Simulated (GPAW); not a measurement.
Geometry relaxation of PO2 (charge +1) (part 1 of 5)

System: PO2, charge +1.
Method: BLYP/real-space grid, RKS, scalar-relativistic datasets (GPAW 26.7.0).

The geometry comes from this level: UFF from SMILES.

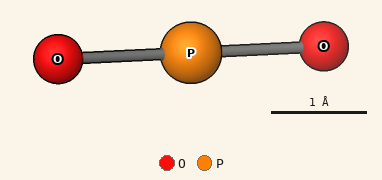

*The starting structure (ball-and-stick view, seen at a tilt).*

Bond lengths as drawn: O–P 1.51 Å.

## Input (run.py)
```python
from ase import Atoms
from ase.io import write
from ase.optimize import MDMin
from gpaw import GPAW, setup_paths
from gpaw.atom.configurations import parameters
from gpaw.atom.generator import Generator
from rdkit import Chem
from rdkit.Chem import AllChem

# Atomic positions
rd = Chem.AddHs(Chem.MolFromSmiles("O=[P+]=O"))
AllChem.EmbedMolecule(rd, randomSeed=807)
AllChem.UFFOptimizeMolecule(rd)
system = Atoms([a.GetSymbol() for a in rd.GetAtoms()], positions=rd.GetConformer().GetPositions())
write("start.xyz", system)
system.center(vacuum=4.5)

# No datasets are shipped for this functional: make them
for symbol in ["O", "P"]:
    Generator(symbol, xcname="BLYP", scalarrel=True, nofiles=True, txt=None).run(**parameters[symbol])
setup_paths.insert(0, ".")

# GPAW settings
calculator = GPAW(mode="fd",
                  h=0.18,
                  xc="BLYP",
                  charge=1,
                  eigensolver="davidson",
                  maxiter=150,
                  txt="-")
system.calc = calculator

opt = MDMin(system, trajectory="mol.traj")
converged = opt.run(fmax=0.05, steps=100)
print("Converged:", converged)
print(f"Final energy = {system.get_potential_energy():.5f} eV")
write("relaxed.xyz", system)
```

Run as:
```bash
OMP_NUM_THREADS=1 python run.py
```

## Output
```
[00:00:00] UFFTYPER: Warning: hybridization set to SP3 for atom 1
[00:00:00] UFFTYPER: Unrecognized charge state for atom: 1
[00:00:00] UFFTYPER: Warning: hybridization set to SP3 for atom 1
[00:00:00] UFFTYPER: Unrecognized charge state for atom: 1
  __  _  _
 | _ |_)|_||  |
 |__||  | ||/\| - 26.7.0

units:  Angstrom and eV
cores:  1
OpenMP: False

Versions:
  Python: 3.12.14
  ASE:    3.29.0
  Numpy:  2.5.5
  Scipy:  1.18.1
  Libxc:  7.0.0

Input parameters:
  mode=FD(),
  charge=1,
  eigensolver=Davidson(niter=2),
  h=0.18,
  maxiter=150,
  xc=XC(name='BLYP')

Diagonalizing LCAO Hamiltonian
Converting LCAO to fd mode
       .----------------------------.
      /|                            |
     / |                            |
    /  |                            |
   /   |                            |
  /    |                            |
 *     |                            |
 |     |                            |
 |     |          P   O             |
 |     |       O                    |
 |     |                            |
 |     .----------------------------.
 |    /                            /
 |   /                            /
 |  /                            /
 | /                            /
 |/                            /
 *----------------------------*

Atoms  # Å, Bohr magnetons
|   | symbol |        x |        y |        z |    initial magnetic moments |
|---|--------|----------|----------|----------|-----------------------------|
| 0 |      O | 4.500000 | 4.500000 | 4.500000 | ( 0.0000,  0.0000,  0.0000) |
| 1 |      P | 5.949812 | 4.926599 | 4.500000 | ( 0.0000,  0.0000,  0.0000) |
| 2 |      O | 7.399624 | 5.353197 | 4.500000 | ( 0.0000,  0.0000,  0.0000) |

Unit cell  # Å
| periodic |         x |        y |        z |   lengths |    angles |
|----------|-----------|----------|----------|-----------|-----------|
|       no | 11.899624 | 0.000000 | 0.000000 | 11.899624 | 90.000000 |
|       no |  0.000000 | 9.853197 | 0.000000 |  9.853197 | 90.000000 |
|       no |  0.000000 | 0.000000 | 9.000000 |  9.000000 | 90.000000 |

Number of symmetries: 4
Symmetry operations  # r_c * U_cc + t_c -> r_c
|   | kind |            matrix            |
|---|------|------------------------------|
| 0 |  E   |  1, 0, 0,  0, 1, 0,  0, 0, 1 |
| 1 |  σ   |  1, 0, 0,  0, 1, 0,  0, 0,-1 |
| 2 |  C2  | -1, 0, 0,  0,-1, 0,  0, 0, 1 |
| 3 |  i   | -1, 0, 0,  0,-1, 0,  0, 0,-1 |

BZ-sampling:
  Number of BZ points: 1
  Number of IBZ points: 1

  Monkhorst-Pack size: [1, 1, 1]
  Monkhorst-Pack shift: [0, 0, 0]

K-points  # in reciprocal-cell coordinates
|   |                                coordinates |     weight |
|---|--------------------------------------------|------------|
| 0 | (  0.00000000,   0.00000000,   0.00000000) | 1.00000000 |

Uniform wave function grid shape: (np.int64(67), np.int64(55), np.int64(51))
Spin-components: 1 (collinear spins)
Bands:           12
Projectors:      15
Spin-degeneracy: 2
Datatype:        float64

  Storage: CPU
  Wave functions: 18_041_760 bytes (18_041_760 per core)

Parallelization:
  kpt:    1
  domain: 1
  band:   1

Density:
  Valence electrons: 17.0
  Components: 1
  Grid points: [68 56 52]
  Charge: 1.0  # |e|

Potential:
  Grid points: [68 56 52]

species:
  O:
    name:    Oxygen
    Z:       8.0
    valence: 6
    core:    2
    charge:  0.0  # [|e|]
    file:    O.BLYP
    compensation charges:
      type: gauss
      rc: 0.21  # [Å]
      lmax: 2
    cutoffs:
      filter: 1.17  # [Å]
      core: 0.83  # [Å]
    projectors
    | kind |    occ | energy [eV] | rcut [Å] |
    |------|--------|-------------|----------|
    |   2s |  2.000 |     -23.831 |    0.688 |
    |   2p |  4.000 |      -9.023 |    0.598 |
    |    s |        |       3.380 |    0.688 |
    |    p |        |      18.189 |    0.598 |
    |    d |        |       0.000 |    0.619 |

    Using partial waves for O as LCAO basis

  P:
    name:    Phosphorus
    Z:       15.0
    valence: 5
    core:    10
    charge:  0.0  # [|e|]
    file:    P.BLYP
    compensation charges:
      type: gauss
      rc: 0.30  # [Å]
      lmax: 2
    cutoffs:
      filter: 1.69  # [Å]
      core: 1.81  # [Å]
    projectors
    | kind |    occ | energy [eV] | rcut [Å] |
    |------|--------|-------------|----------|
    |   3s |  2.000 |     -13.831 |    0.953 |
    |   3p |  3.000 |      -5.357 |    0.953 |
    |    s |        |      13.380 |    0.953 |
    |    p |        |      21.855 |    0.953 |
    |    d |        |       0.000 |    0.953 |

    Using partial waves for P as LCAO basis

Reference energy: -13393.639238  # eV

eigensolver:
  Davidson
  Converge bands: occupied
  niter=2

density mixing:
  MSR1-Mixer
  Pratt-step length: 0.05
  Maximum mixing coefficient: 0.75
  Old densities: 10
  SVD Regularization: 0.005
  Good broyden scale: 1.0
  Trust region scale: 1.0
  Backstep threshold: 4.0
  History deletion threshold: 6.0
  Fourier metric: weight=20.0, sigma=0.015

occupation numbers:
  # Zero width

FastPoissonSolver using
    Stencil: 6*3+1=19 point O(h^6) finite-difference Laplacian
    FFT axes: []
    FST axes: [np.int64(2), np.int64(1), np.int64(0)]

xc functional:
  name: BLYP with 2 nearest neighbor stencil
interpolation: tri-quintic # 5. degree polynomial

Initialization done in: 7.920 s

convergence criteria:
- Maximum [total energy] change in last 3 cyles: 0.0005 eV / valence electron
- Maximum integral of absolute [dens]ity change: 0.0001 electrons / valence electron
- Maximum integral of absolute [eigenst]ate change: 4e-08 eV^2 / valence electron
maximum number of iterations: 150

SCF iterations
|iter     |     time |      energy | eigst |  dens |
|---------|----------|-------------|-------|-------|
|iter:   1| 00:00:11 |  -16.397924 | +1.16 |       |
|iter:   2| 00:00:14 |  -13.408773 | +0.46 | -0.49 |
|iter:   3| 00:00:17 |   -7.329861 | +0.84 | -0.56 |
|iter:   4| 00:00:20 |   -7.058721 | -0.10 | -1.19 |
|iter:   5| 00:00:23 |   -7.032496 | -0.61 | -1.47 |
|iter:   6| 00:00:26 |   -7.029145 | -1.37 | -2.08 |
|iter:   7| 00:00:29 |   -7.029709c| -1.68 | -2.61 |
|iter:   8| 00:00:31 |   -7.029996c| -2.17 | -3.05 |
|iter:   9| 00:00:34 |   -7.030131c| -2.60 | -3.35 |
|iter:  10| 00:00:38 |   -7.030175c| -3.00 | -3.68 |
|iter:  11| 00:00:40 |   -7.030192c| -3.37 | -4.15c|
|iter:  12| 00:00:44 |   -7.030200c| -3.77 | -4.36c|
|iter:  13| 00:00:47 |   -7.030205c| -4.13 | -4.91c|
|iter:  14| 00:00:50 |   -7.030206c| -4.54 | -4.57c|
|iter:  15| 00:00:53 |   -7.030206c| -4.90 | -4.80c|
|iter:  16| 00:00:56 |   -7.030207c| -5.26 | -5.47c|
|iter:  17| 00:00:59 |   -7.030206c| -5.66 | -5.50c|
|iter:  18| 00:01:03 |   -7.030207c| -5.99 | -5.15c|
|iter:  19| 00:01:06 |   -7.030207c| -6.40 | -5.75c|
|iter:  20| 00:01:09 |   -7.030207c| -6.64 | -5.30c|
|iter:  21| 00:01:12 |   -7.030207c| -7.13 | -5.49c|
|iter:  22| 00:01:15 |   -7.030207c| -7.27 | -5.12c|
|iter:  23| 00:01:18 |   -7.030207c| -7.73c| -6.22c|

Converged in 23 steps
SCF loop duration: 68.789 s (2.991 s/step)
Energy contributions relative to reference atoms: (reference = -13393.639238)

Energy contributions:
  Kinetic:           0.042245
  Coulomb:          -2.292310
  Zero:              0.766978
  External:          0.000000
  Xc:               -5.547120
  Entropy:           0.000000
  Spinorbit:         0.000000
  ----------------------------
  Free energy:      -7.030207
  Extrapolated:     -7.030207

dipole moment: (5.949811, 4.926600, 4.500000)  # |e|*Ang

Fermi level: -15.616
Eigenvalues  # (at kpt = [0.000, 0.000, 0.000])
| band index |      eig [eV] | occ [0-2] |
|------------|---------------|-----------|
|          0 |       -34.854 |     2.000 |
|          1 |       -33.892 |     2.000 |
|          2 |       -22.201 |     2.000 |
|          3 |       -19.463 |     2.000 |
|          4 |       -18.678 |     2.000 |
|          5 |       -18.678 |     2.000 |
|          6 |       -17.247 |     2.000 |
|          7 |       -17.247 |     2.000 |
|          8 |       -13.985 |     0.000 |
|          9 |       -11.210 |     0.000 |
|         10 |       -11.209 |     0.000 |
|         11 |        -3.853 |     0.000 |

Gap: 3.262 eV
Transition (v -> c):
  (s=0, k=0, n=7, [0.00, 0.00, 0.00]) -> (s=0, k=0, n=8, [0.00, 0.00, 0.00])
No difference between direct/indirect transitions
vacuum-level: 0.000  # V

Forces  # eV/Ang
|        x |        y |       z |
|----------|----------|---------|
|  2.63616 |  0.73187 | 0.00000 |  # O    0
|  0.00000 |  0.00000 | 0.00000 |  # P    1
| -2.63616 | -0.73187 | 0.00000 |  # O    2

Force computation time: 0.129  # s
       Step     Time          Energy          fmax
MDMin:    0 00:01:18       -7.030207        2.735863
       .----------------------------.
      /|                            |
     / |                            |
    /  |                            |
   /   |                            |
  /    |                            |
 *     |                            |
 |     |                            |
 |     |          P   O             |
 |     |       O                    |
 |     |                            |
 |     .----------------------------.
 |    /                            /
 |   /                            /
 |  /                            /
 | /                            /
 |/                            /
 *----------------------------*

Atoms  # Å, Bohr magnetons
|   | symbol |        x |        y |        z |    initial magnetic moments |
|---|--------|----------|----------|----------|-----------------------------|
| 0 |      O | 4.552723 | 4.514637 | 4.500000 | ( 0.0000,  0.0000,  0.0000) |
| 1 |      P | 5.949812 | 4.926599 | 4.500000 | ( 0.0000,  0.0000,  0.0000) |
| 2 |      O | 7.346901 | 5.338560 | 4.500000 | ( 0.0000,  0.0000,  0.0000) |

Unit cell  # Å
| periodic |         x |        y |        z |   lengths |    angles |
|----------|-----------|----------|----------|-----------|-----------|
|       no | 11.899624 | 0.000000 | 0.000000 | 11.899624 | 90.000000 |
|       no |  0.000000 | 9.853197 | 0.000000 |  9.853197 | 90.000000 |
|       no |  0.000000 | 0.000000 | 9.000000 |  9.000000 | 90.000000 |

Initialization done in: 2.025 s

convergence criteria:
- Maximum [total energy] change in last 3 cyles: 0.0005 eV / valence electron
- Maximum integral of absolute [dens]ity change: 0.0001 electrons / valence electron
- Maximum integral of absolute [eigenst]ate change: 4e-08 eV^2 / valence electron
maximum number of iterations: 150

SCF iterations
|iter     |     time |      energy | eigst |  dens |
|---------|----------|-------------|-------|-------|
|iter:   1| 00:01:22 |    5.790799 | -0.25 |       |
|iter:   2| 00:01:24 |    5.159286 | -1.12 | -1.50 |
|iter:   3| 00:01:27 |    1.983264 | -0.75 | -1.56 |
|iter:   4| 00:01:30 |   -2.790145 | -1.86 | -1.83 |
|iter:   5| 00:01:33 |   -6.980718 | -1.77 | -2.10 |
|iter:   6| 00:01:36 |   -7.090170 | -2.52 | -2.90 |
|iter:   7| 00:01:39 |   -7.185952 | -3.33 | -3.28 |
|iter:   8| 00:01:42 |   -7.180352 | -3.83 | -3.83 |
|iter:   9| 00:01:45 |   -7.174107 | -4.33 | -4.18c|
|iter:  10| 00:01:49 |   -7.176242c| -4.81 | -4.69c|
|iter:  11| 00:01:52 |   -7.176318c| -5.23 | -5.20c|
|iter:  12| 00:01:56 |   -7.176275c| -5.77 | -5.18c|
|iter:  13| 00:01:59 |   -7.176235c| -6.03 | -4.97c|
|iter:  14| 00:02:02 |   -7.176220c| -6.55 | -5.49c|
|iter:  15| 00:02:06 |   -7.176219c| -6.85 | -5.70c|
|iter:  16| 00:02:09 |   -7.176216c| -7.33 | -5.73c|
|iter:  17| 00:02:12 |   -7.176225c| -7.78c| -6.38c|

Converged in 17 steps
SCF loop duration: 52.004 s (3.059 s/step)
Energy contributions relative to reference atoms: (reference = -13393.639238)

Energy contributions:
  Kinetic:          10.822629
  Coulomb:         -10.899998
  Zero:              0.759184
  External:          0.000000
  Xc:               -7.858041
  Entropy:           0.000000
  Spinorbit:         0.000000
  ----------------------------
  Free energy:      -7.176225
  Extrapolated:     -7.176225

dipole moment: (5.949811, 4.926600, 4.500000)  # |e|*Ang

Fermi level: -15.639
Eigenvalues  # (at kpt = [0.000, 0.000, 0.000])
| band index |      eig [eV] | occ [0-2] |
|------------|---------------|-----------|
|          0 |       -35.447 |     2.000 |
|          1 |       -34.356 |     2.000 |
|          2 |       -21.948 |     2.000 |
|          3 |       -19.456 |     2.000 |
|          4 |       -19.044 |     2.000 |
|          5 |       -19.043 |     2.000 |
|          6 |       -17.521 |     2.000 |
|          7 |       -17.520 |     2.000 |
|          8 |       -13.758 |     0.000 |
|          9 |       -10.770 |     0.000 |
|         10 |       -10.769 |     0.000 |
|         11 |        -3.756 |     0.000 |

Gap: 3.762 eV
Transition (v -> c):
  (s=0, k=0, n=7, [0.00, 0.00, 0.00]) -> (s=0, k=0, n=8, [0.00, 0.00, 0.00])
No difference between direct/indirect transitions
vacuum-level: 0.000  # V

Forces  # eV/Ang
|        x |        y |       z |
|----------|----------|---------|
| -0.27213 | -0.10489 | 0.00000 |  # O    0
|  0.00000 |  0.00000 | 0.00000 |  # P    1
|  0.27213 |  0.10489 | 0.00000 |  # O    2
```

Run time: the GPAW run behind this (3 atoms in its input) needed 8 min of wall time on one thread of AMD EPYC (Zen 3). The host was shared with other jobs.
